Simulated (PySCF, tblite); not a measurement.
# C₆H₁₀FGaO₂: geometry, infrared bands and NMR shifts

What infrared bands and NMR shifts should C₆H₁₀FGaO₂ (`CC(C)OC1=[CH][Ga]([F])[O]C1`) show?

Computed with tblite 0.8.0 and PySCF 2.14.0, with density-fitted response routines of our own, on a single molecule in the gas phase. Atoms are numbered from 0 throughout.

## 1. The molecule as given

20 atoms, charge 0, multiplicity 1; geometry from: force field or distance geometry start.

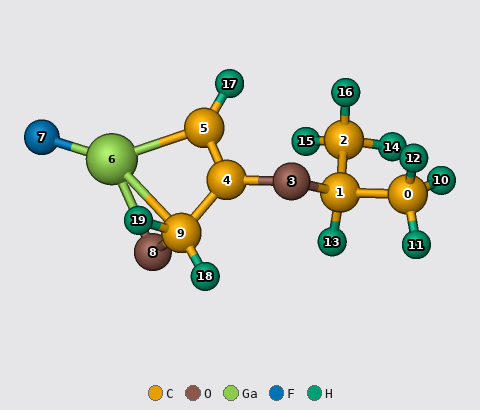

As it starts; carbon amber, oxygen brown, gallium green, fluorine blue, hydrogen teal, atoms numbered.

## 2. Relaxing the molecule with GFN2-xTB

The job: settings as JSON, then the geometry in Å.

```
{"job": {"kind": "relax", "xc": "GFN2-xTB", "basis": "xTB"}, "charge": 0, "multiplicity": 1}
C     -2.685400    -0.755400    -0.362000
C     -1.282000    -0.370200     0.073000
C     -1.422200     1.029400     0.645500
O     -0.356500    -0.453300    -0.978500
C      0.987200    -0.136400    -0.670100
C      1.361300     1.118400    -0.558900
Ga     3.334600     0.812800    -0.153300
F      4.752900     1.641000     0.261100
O      2.701600    -0.984800     0.703500
C      2.019800    -1.132700    -0.493000
H     -3.364800    -0.223700     0.356600
H     -2.770400    -1.852700    -0.264100
H     -2.925900    -0.386100    -1.356900
H     -0.989100    -1.121200     0.848500
H     -2.369300     1.028800     1.278500
H     -0.606500     1.355000     1.285800
H     -1.588600     1.704500    -0.236700
H      0.756800     2.000200    -0.656000
H      1.604300    -2.180700    -0.555900
H      2.837000    -1.082100    -1.278700
```

Command:

```console
$ OMP_NUM_THREADS=1 python probes_run.py task.json out
```

One launch serves the whole session: the jobs run in the order shown.

The program printed:

```text
step      E/eV     max force
  0    -870.56466    3.763
  1    -870.98324    1.751
  2    -871.16745    1.505
  3    -871.42400    1.320
  4    -871.56456    1.155
  5    -871.72006    1.109
  6    -871.81949    0.784
  7    -871.88054    0.667
  8    -871.92300    0.516
  9    -871.95427    0.520
 10    -871.99332    0.561
 11    -872.03576    0.640
 12    -872.07832    0.698
 13    -872.11819    0.607
 14    -872.15151    0.558
 15    -872.18555    0.462
 16    -872.22335    0.458
 17    -872.26205    0.370
 18    -872.29719    0.476
 19    -872.32650    0.386
 20    -872.33978    0.791
 21    -872.36025    0.428
 22    -872.37828    0.236
 23    -872.39142    0.203
 24    -872.40348    0.247
 25    -872.41078    0.288
 26    -872.41956    0.258
 27    -872.42842    0.233
 28    -872.43735    0.246
 29    -872.44357    0.192
 30    -872.44823    0.153
 31    -872.45175    0.117
 32    -872.45467    0.132
 33    -872.45702    0.117
 34    -872.45912    0.106
 35    -872.46127    0.108
 36    -872.46340    0.109
 37    -872.46517    0.104
 38    -872.46645    0.097
 39    -872.46743    0.104
 40    -872.46833    0.102
 41    -872.46919    0.082
 42    -872.47005    0.079
 43    -872.47101    0.086
 44    -872.47218    0.112
 45    -872.47362    0.126
 46    -872.47526    0.094
 47    -872.47674    0.116
 48    -872.47832    0.132
 49    -872.48004    0.124
 50    -872.48165    0.094
 51    -872.48311    0.089
 52    -872.48465    0.121
 53    -872.48651    0.116
 54    -872.48856    0.103
 55    -872.49025    0.100
 56    -872.49138    0.078
 57    -872.49217    0.065
 58    -872.49276    0.056
 59    -872.49321    0.056
 60    -872.49356    0.052
 61    -872.49386    0.051
 62    -872.49413    0.032
 63    -872.49440    0.034
 64    -872.49453    0.031
 65    -872.49473    0.032
 66    -872.49488    0.029
 67    -872.49506    0.034
 68    -872.49524    0.033
 69    -872.49542    0.031
 70    -872.49557    0.021
 71    -872.49567    0.022
 72    -872.49575    0.021
 73    -872.49584    0.019
 74    -872.49593    0.019
 75    -872.49600    0.016
 76    -872.49605    0.014
 77    -872.49608    0.014
 78    -872.49613    0.017
 79    -872.49617    0.016
 80    -872.49622    0.012
 81    -872.49625    0.014
 82    -872.49628    0.012
 83    -872.49632    0.012
 84    -872.49635    0.010
 85    -872.49638    0.013
 86    -872.49641    0.012
 87    -872.49644    0.014
 88    -872.49648    0.017
 89    -872.49653    0.014
 90    -872.49658    0.016
 91    -872.49663    0.016
 92    -872.49669    0.017
 93    -872.49675    0.016
 94    -872.49682    0.019
 95    -872.49689    0.022
 96    -872.49698    0.024
 97    -872.49709    0.024
 98    -872.49723    0.026
 99    -872.49737    0.028
100    -872.49750    0.028
101    -872.49765    0.032
102    -872.49786    0.041
103    -872.49812    0.035
104    -872.49836    0.034
105    -872.49856    0.030
106    -872.49882    0.045
107    -872.49926    0.076
108    -872.49997    0.117
109    -872.50084    0.147
110    -872.50289    0.142
111    -872.50574    0.233
112    -872.50756    0.181
113    -872.51288    0.184
114    -872.51078    0.551
115    -872.52231    0.231
116    -872.52853    0.166
117    -872.54028    0.360
118    -872.55108    0.233
119    -872.56526    0.205
120    -872.56946    0.351
121    -872.58395    0.263
122    -872.58406    0.458
123    -872.59676    0.189
124    -872.60088    0.268
125    -872.60536    0.223
126    -872.61377    0.171
127    -872.62110    0.280
128    -872.62620    0.257
129    -872.63253    0.235
130    -872.64154    0.176
131    -872.65155    0.287
132    -872.66307    0.338
133    -872.67300    0.403
134    -872.67130    0.582
135    -872.69273    0.249
136    -872.69940    0.218
137    -872.70848    0.239
138    -872.71642    0.217
139    -872.72252    0.220
140    -872.72978    0.214
141    -872.73673    0.192
142    -872.73978    0.103
143    -872.74163    0.095
144    -872.74327    0.092
145    -872.74444    0.103
146    -872.74572    0.082
147    -872.74664    0.102
148    -872.74783    0.085
149    -872.74936    0.101
150    -872.75074    0.084
151    -872.75189    0.089
152    -872.75293    0.096
153    -872.75414    0.120
154    -872.75539    0.095
155    -872.75683    0.109
156    -872.75857    0.095
157    -872.75977    0.082
158    -872.76119    0.084
159    -872.76284    0.100
160    -872.76467    0.151
161    -872.76790    0.155
162    -872.77196    0.157
163    -872.77816    0.181
164    -872.78068    0.189
165    -872.78458    0.164
166    -872.78811    0.165
167    -872.78977    0.115
168    -872.79114    0.089
169    -872.79265    0.073
170    -872.79421    0.086
171    -872.79573    0.081
172    -872.79670    0.063
173    -872.79726    0.112
174    -872.79804    0.064
175    -872.79882    0.050
176    -872.79982    0.058
177    -872.80077    0.072
178    -872.80172    0.070
179    -872.80264    0.065
180    -872.80337    0.065
181    -872.80399    0.068
182    -872.80454    0.064
183    -872.80507    0.046
184    -872.80546    0.044
185    -872.80583    0.044
186    -872.80632    0.046
187    -872.80677    0.047
188    -872.80716    0.039
189    -872.80747    0.036
190    -872.80778    0.048
191    -872.80817    0.066
192    -872.80872    0.075
193    -872.80941    0.072
194    -872.81011    0.063
195    -872.81059    0.047
196    -872.81089    0.039
197    -872.81113    0.034
198    -872.81138    0.029
199    -872.81158    0.027
200    -872.81174    0.029
201    -872.81188    0.034
202    -872.81204    0.034
203    -872.81227    0.040
204    -872.81257    0.047
205    -872.81295    0.045
206    -872.81333    0.040
207    -872.81370    0.035
208    -872.81403    0.032
209    -872.81433    0.037
210    -872.81463    0.041
211    -872.81495    0.040
212    -872.81528    0.035
213    -872.81554    0.038
214    -872.81571    0.024
215    -872.81579    0.013
216    -872.81582    0.009
```

Relaxation path: (not every step is listed)

| step | energy from step 0 (eV) | largest force (eV/Å) |
| --- | --- | --- |
| 0 | 0.0000 | 3.7628 |
| 1 | -0.4186 | 1.7511 |
| 2 | -0.6028 | 1.5046 |
| 3 | -0.8593 | 1.3196 |
| 4 | -0.9999 | 1.1553 |
| 5 | -1.1554 | 1.1089 |
| 6 | -1.2548 | 0.7836 |
| 7 | -1.3159 | 0.6665 |
| 8 | -1.3583 | 0.5160 |
| 28 | -1.8727 | 0.2460 |
| 48 | -1.9137 | 0.1324 |
| 68 | -1.9306 | 0.0329 |
| 88 | -1.9318 | 0.0167 |
| 108 | -1.9353 | 0.1172 |
| 128 | -2.0615 | 0.2565 |
| 148 | -2.1832 | 0.0845 |
| 168 | -2.2265 | 0.0892 |
| 188 | -2.2425 | 0.0389 |
| 208 | -2.2494 | 0.0323 |
| 211 | -2.2503 | 0.0404 |
| 212 | -2.2506 | 0.0348 |
| 213 | -2.2509 | 0.0377 |
| 214 | -2.2510 | 0.0239 |
| 215 | -2.2511 | 0.0133 |
| 216 | -2.2512 | 0.0094 |

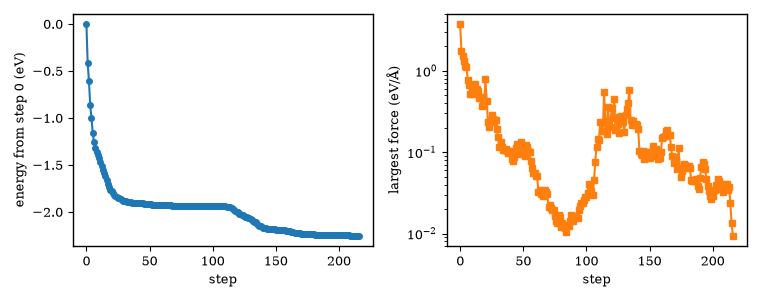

Energy and force, step by step.

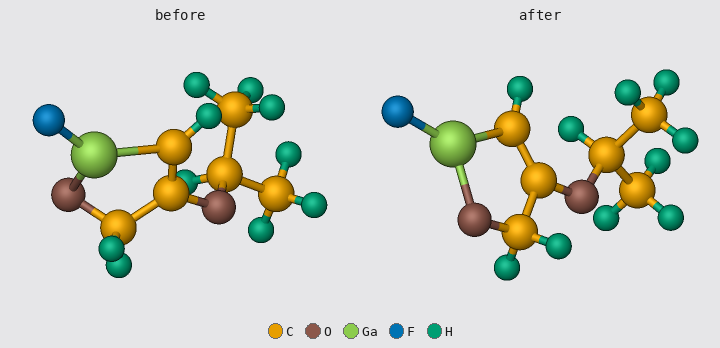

Before and after, at one scale.

Distances of close pairs at the start and the end, largest changes first:

| bond | before (Å) | after (Å) | change (Å) |
| --- | --- | --- | --- |
| Ga6–O8 | 2.090 | 1.813 | -0.276 |
| Ga6–C9 | 2.373 | 2.616 | +0.244 |
| C4–C9 | 1.446 | 1.534 | +0.088 |
| O3–C4 | 1.415 | 1.334 | -0.081 |
| Ga6–F7 | 1.694 | 1.750 | +0.056 |
| C2–H14 | 1.139 | 1.086 | -0.053 |
| C5–Ga6 | 2.038 | 1.996 | -0.041 |
| C9–H19 | 1.135 | 1.097 | -0.037 |

The final coordinates are the input of the step that follows.

## 3. Harmonic vibrations with GFN2-xTB

The job: settings as JSON, then the geometry in Å.

```
{"job": {"kind": "ir", "xc": "GFN2-xTB", "basis": "xTB"}, "charge": 0, "multiplicity": 1}
C     -2.512841    -1.033960     0.023507
C     -1.343798    -0.082285     0.249253
C     -1.683607     1.334793    -0.205450
O     -0.249121    -0.607804    -0.511412
C      0.995606    -0.225766    -0.221058
C      1.443201     0.597927     0.729316
Ga     3.420477     0.567372     0.456828
F      4.936374     1.220154     1.039144
O      3.323273    -0.579886    -0.943742
C      1.992403    -0.897740    -1.173871
H     -3.385143    -0.687527     0.569737
H     -2.255476    -2.033639     0.361986
H     -2.750374    -1.078777    -1.035837
H     -1.066701    -0.081379     1.312966
H     -2.489727     1.733927     0.403146
H     -0.819933     1.989284    -0.117325
H     -1.998966     1.319311    -1.245671
H      0.885170     1.139314     1.469306
H      1.844321    -1.981080    -1.080390
H      1.709713    -0.601561    -2.191951
```

The program printed:

```text
mode    cm-1     km/mol
  1      53.3      2.19
  2      78.2      0.13
  3      87.3     10.43
  4      94.3      7.26
  5     137.0      4.78
  6     166.3      5.32
  7     166.5      0.10
  8     195.5     29.69
  9     207.8      0.88
 10     231.6      2.84
 11     315.9      3.95
 12     344.0      5.09
 13     417.0      7.24
 14     450.3     11.30
 15     467.4     95.39
 16     481.9     56.59
 17     517.9      9.22
 18     577.3     21.43
 19     643.3     40.70
 20     702.7     27.76
 21     867.6      4.21
 22     869.4      1.26
 23     943.2      1.39
 24     947.1      2.02
 25     972.5      1.13
 26     973.6      1.19
 27    1014.7     22.31
 28    1104.1     73.34
 29    1135.5     93.43
 30    1154.9     17.97
 31    1177.8     55.92
 32    1192.1      3.46
 33    1203.5    119.20
 34    1278.0      1.75
 35    1300.4     24.15
 36    1314.3      8.75
 37    1395.7     15.59
 38    1408.0     12.18
 39    1451.6      6.22
 40    1470.5      2.28
 41    1481.8      4.01
 42    1484.5      2.27
 43    1496.8      5.02
 44    1615.3    302.76
 45    2878.6     33.24
 46    2881.0     32.13
 47    2902.9     29.56
 48    3042.9     17.35
 49    3049.3      3.74
 50    3052.7      9.75
 51    3054.0     25.17
 52    3055.7     14.05
 53    3058.1     44.36
 54    3108.5     11.33
```

The strongest bands and the atoms that carry them (share of the mass-weighted mode):

| cm⁻¹ | km/mol | atoms |
| --- | --- | --- |
| 467 | 95.4 | F7 48 %, Ga6 19 % |
| 482 | 56.6 | O8 39 % |
| 1104 | 73.3 | C9 40 %, O8 29 % |
| 1136 | 93.4 | C1 31 %, H13 14 % |
| 1178 | 55.9 | C1 30 %, H12 15 %, C0 12 % |
| 1204 | 119.2 | C4 53 %, O3 24 % |
| 1615 | 302.8 | C4 62 %, C5 30 % |
| 3058 | 44.4 | H10 49 %, H14 32 % |

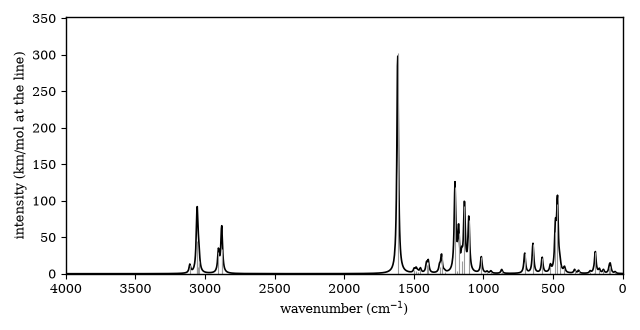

The infrared spectrum from these modes, unscaled. Lines are broadened to a width of 14 cm⁻¹ (Lorentzian).

## 4. NMR shieldings: PBE0/pcSseg-1

Same as in step 3 but for these lines:

```diff
@@ -1,2 +1,2 @@
-{"job": {"kind": "ir", "xc": "GFN2-xTB", "basis": "xTB"}, "charge": 0, "multiplicity": 1}
+{"job": {"kind": "nmr", "xc": "PBE0", "basis": "pcSseg-1"}, "charge": 0, "multiplicity": 1}
 C     -2.512841    -1.033960     0.023507
```

Level: GIAO PBE0/pcSseg-1 NMR shielding, non-relativistic, gas phase.

The program printed:

```text
coarse grid: 78880 points
cycle   1  E = -2408.5313240325  dE =  8.048e-01  |g| = 1.438e+00  |ddm| = 4.215e+00
cycle   2  E = -2407.9726734232  dE =  5.587e-01  |g| = 2.316e+00  |ddm| = 2.352e+00
cycle   3  E = -2408.7866242219  dE = -8.140e-01  |g| = 3.382e-01  |ddm| = 1.725e+00
cycle   4  E = -2408.8070363664  dE = -2.041e-02  |g| = 1.196e-01  |ddm| = 3.416e-01
cycle   5  E = -2408.8096235967  dE = -2.587e-03  |g| = 3.284e-02  |ddm| = 1.079e-01
cycle   6  E = -2408.8098314110  dE = -2.078e-04  |g| = 1.001e-02  |ddm| = 2.912e-02
cycle   7  E = -2408.8098491697  dE = -1.776e-05  |g| = 3.153e-03  |ddm| = 9.971e-03
cycle   8  E = -2408.8098511345  dE = -1.965e-06  |g| = 7.926e-04  |ddm| = 2.892e-03
final grid: 168280 points
cycle   9  E = -2408.8099259129  dE =  7.669e-08  |g| = 1.231e-03  |ddm| = 2.354e-03
cycle  10  E = -2408.8099252911  dE =  6.218e-07  |g| = 2.171e-03  |ddm| = 2.527e-03
cycle  11  E = -2408.8099261990  dE = -9.080e-07  |g| = 1.721e-04  |ddm| = 1.714e-03
cycle  12  E = -2408.8099262058  dE = -6.764e-09  |g| = 2.003e-05  |ddm| = 1.490e-04
cycle  13  E = -2408.8099262058  dE = -5.912e-11  |g| = 7.954e-06  |ddm| = 1.859e-05
converged SCF energy = -2408.8099262058

GIAO shielding tensors (ppm)
atom      isotropic    diamagn.    paramagn.     s11        s22        s33       span
  0 C      161.992     246.967     -84.976    144.722    154.389    186.864     42.142
  1 C      112.341     245.217    -132.877     80.517    100.501    156.004     75.487
  2 C      165.982     250.182     -84.199    148.217    162.306    187.425     39.208
  3 O      146.150     404.758    -258.608     32.468    155.861    250.120    217.652
  4 C       -0.941     255.053    -255.994   -114.773     22.505     89.444    204.216
  5 C      106.854     259.522    -152.669     43.413     86.155    190.993    147.580
  6 Ga    1481.311    2641.464   -1160.154   1237.103   1541.155   1665.674    428.571
  7 F      341.483     475.895    -134.412    233.141    361.613    429.696    196.555
  8 O      232.754     399.736    -166.981     51.971    295.206    351.086    299.114
  9 C      115.886     246.095    -130.209     99.297    100.582    147.778     48.481
 10 H       30.600      28.947       1.652     26.269     28.365     37.165     10.895
 11 H       30.073      30.121      -0.048     25.768     27.894     36.556     10.788
 12 H       30.246      30.240       0.006     27.095     28.376     35.266      8.172
 13 H       27.266      34.082      -6.816     24.198     28.240     29.360      5.162
 14 H       30.809      30.531       0.277     26.896     27.992     37.537     10.641
 15 H       29.631      32.560      -2.929     23.582     31.136     34.174     10.592
 16 H       30.746      31.472      -0.726     27.808     28.380     36.050      8.242
 17 H       27.118      34.059      -6.941     23.345     28.353     29.655      6.310
 18 H       27.263      29.758      -2.495     21.632     27.584     32.572     10.940
 19 H       27.348      30.001      -2.653     21.799     27.580     32.666     10.867
```

Run time: 3.5 min. Hardware: 1 thread of Intel Xeon at 2.50GHz, shared host; peak memory 1.1 GiB.

The references, computed at this level on geometries of the same kind, shield at (ppm): 1H TMS 31.72, 13C TMS 186.9, 19F CFCl3 170.9, 17O H2O 336.1. Their shielding less the atom's gives the shift. The references are single molecules in the gas phase, so shifts against H2O, NH3, PH3, H3PO4 or CFCl3 are not on the usual liquid scales and can be off by tens of ppm. Atoms listed in one row are averaged.

| atoms | environment | σ (ppm) | δ (ppm) |
| --- | --- | --- | --- |
| C4 | alkene carbon bearing oxygen | -0.9 | 187.9 |
| C5 | β carbon of an enol-ether or enamine type C=C | 106.9 | 80.1 |
| C1 | sp3 CH bonded to O | 112.3 | 74.6 |
| C9 | allylic sp3 CH2 bonded to O | 115.9 | 71.0 |
| C0, C2 | methyl carbon | 164.0 | 22.9 |
| H17 | hydrogen on a β carbon of an enol-ether or enamine type C=C | 27.12 | 4.60 |
| H13 | hydrogen on an sp3 CH bonded to O | 27.27 | 4.45 |
| H18, H19 | hydrogen on an allylic sp3 CH2 bonded to O | 27.31 | 4.41 |
| H10, H11, H12, H14, H15, H16 | hydrogen on a methyl carbon | 30.35 | 1.37 |
| O3 | ether oxygen | 146.1 | 189.9 |
| O8 | oxygen bonded to C, Ga, in a 5-membered ring | 232.8 | 103.3 |
| Ga6 | Ga bonded to C, F, O, in a 5-membered ring | 1481 | – |
| F7 | fluorine bonded to Ga | 341.5 | -170.5 |

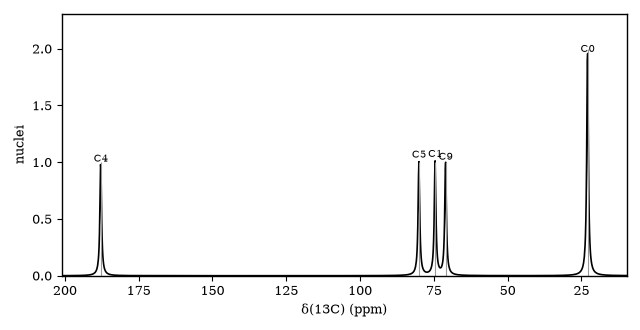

13C lines at the computed shifts, without couplings. Lines are broadened to a width of 0.66 ppm (Lorentzian).

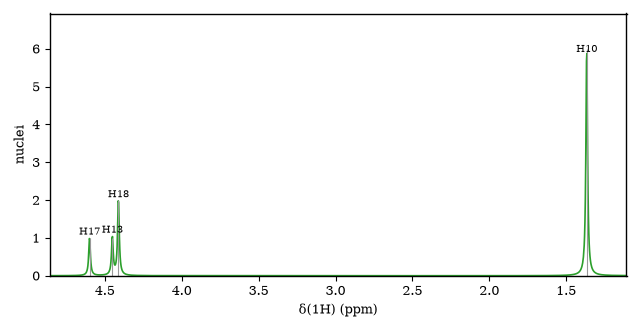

1H lines at the computed shifts, without couplings. Lines are broadened to a width of 0.01 ppm (Lorentzian).

Charges from the same density, by scheme (e):

| atoms | Mulliken | IAO | Hirshfeld | ESP fit |
| --- | --- | --- | --- | --- |
| C0, C2 | -0.22 | -0.43 | -0.12 | -0.64 |
| C1 | -0.10 | 0.10 | 0.06 | 0.72 |
| O3 | -0.47 | -0.33 | -0.08 | -0.53 |
| C4 | 0.10 | 0.22 | 0.07 | 0.55 |
| C5 | -0.51 | -0.56 | -0.23 | -1.04 |
| Ga6 | 1.16 | 1.11 | 0.60 | 1.14 |
| F7 | -0.49 | -0.51 | -0.30 | -0.44 |
| O8 | -0.69 | -0.61 | -0.29 | -0.59 |
| C9 | 0.20 | -0.06 | -0.02 | 0.02 |

Mulliken charges:

C0 -0.20; C1 -0.10; C2 -0.23; O3 -0.47; C4 0.10; C5 -0.51; Ga6 1.16; F7 -0.49; O8 -0.69; C9 0.20; H10 0.12; H11 0.12; H12 0.12; H13 0.12; H14 0.12; H15 0.13; H16 0.12; H17 0.11; H18 0.13; H19 0.13

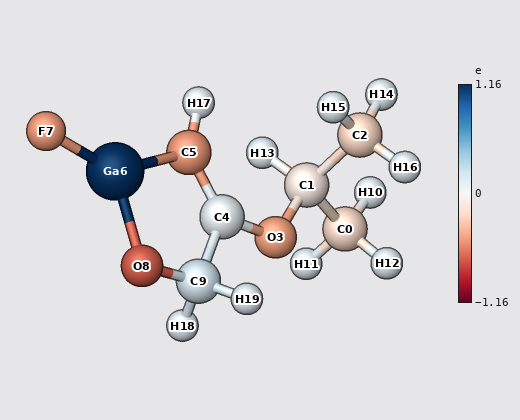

Mulliken charges, as colours on the atoms.

Mayer bond orders: C0–C1 1.05, C1–C2 1.04, C1–O3 0.82, O3–C4 1.07, C4–C5 1.68, C5–Ga6 0.92, Ga6–F7 0.85, Ga6–O8 0.84, O8–C9 0.97, C9–C4 1.01.

Ring of atoms C4, C5, Ga6, O8, C9: NICS(0) -7.6, NICS(1) -4.6, NICS(1)zz -6.3 ppm (means of both faces).

The fields below are evaluated on a grid from the run's orbitals.

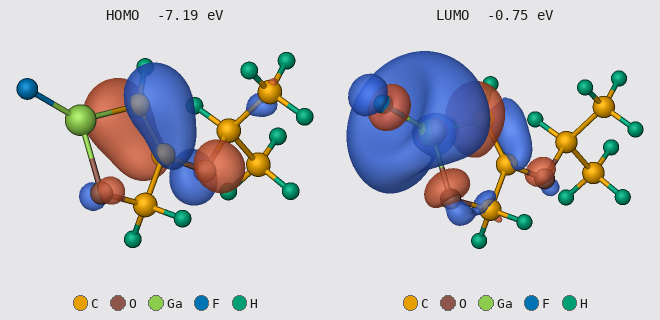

Frontier orbitals at PBE0/pcSseg-1; each surface holds 70 % of the orbital's density, blue and red mark the sign.

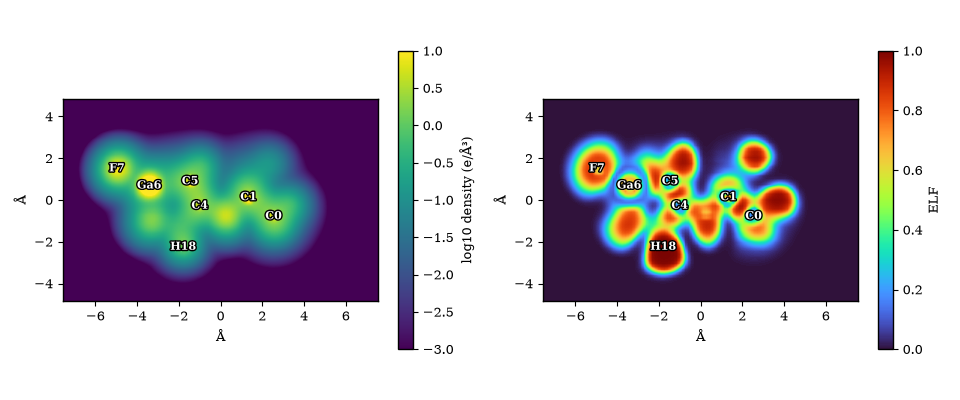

Density (left) and ELF (right) in a plane through or near 7 of the atoms.

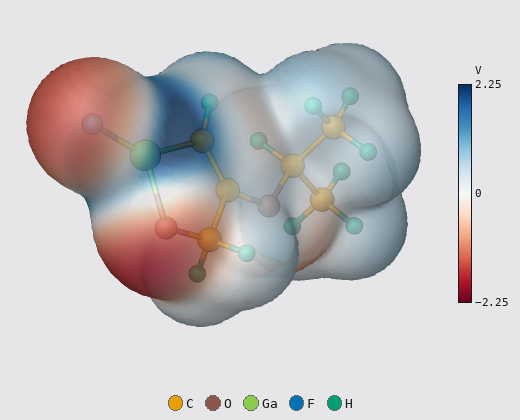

Electrostatic potential on the surface of density 0.002 e/bohr³; red is low, blue high. It runs from -1.61 V near O8 to 2.25 V near Ga6.

## 5. Summary of results

| quantity | value |
| --- | --- |
| strongest single infrared mode (GFN2-xTB) | 1615 cm⁻¹, 303 km/mol |
| zero-point energy (GFN2-xTB) | 93.9 kcal/mol |
| 13C shifts against TMS (PBE0/pcSseg-1, means over atoms taken as alike) | 187.9, 80.1, 74.6, 71.0, 22.9 ppm |
| 1H shifts against TMS (PBE0/pcSseg-1, means over atoms taken as alike) | 4.60, 4.45, 4.41, 1.37 ppm |
| 17O shifts against H2O (PBE0/pcSseg-1) | 189.9, 103.3 ppm |
| 19F shifts against CFCl3 (PBE0/pcSseg-1) | -170.5 ppm |
| shieldings of Ga (PBE0/pcSseg-1) | Ga6 1481.3 ppm |
| surface potential, least and greatest | -1.61 V and 2.25 V |

What this shows: The optimisation took 216 steps and gained 2.251 eV; among the close pairs (by a distance rule), Ga6–O8 changed most, from 2.090 to 1.813 Å. No mode is imaginary among the 54: a minimum at this level. The strongest single mode, at 1615 cm⁻¹, moves mainly C4. Unscaled tight-binding wavenumbers are off by several per cent, some by more. Its intensities can rank the bands wrongly. The most deshielded carbon is C4 (alkene carbon bearing oxygen), at 187.9 ppm: an sp2 carbon further deshielded by the attached heteroatom. At PBE0/pcSseg-1: Shielding is most anisotropic at Ga6 (span 429 ppm, paramagnetic term -1160 ppm). At PBE0/pcSseg-1, counted by nearest atom on the grid, the HOMO lies on C5 41 %; O3 23 %, the LUMO on Ga6 43 %; F7 24 %. Spin-orbit coupling is left out, which matters for shieldings and couplings at and beside the heavy atoms.
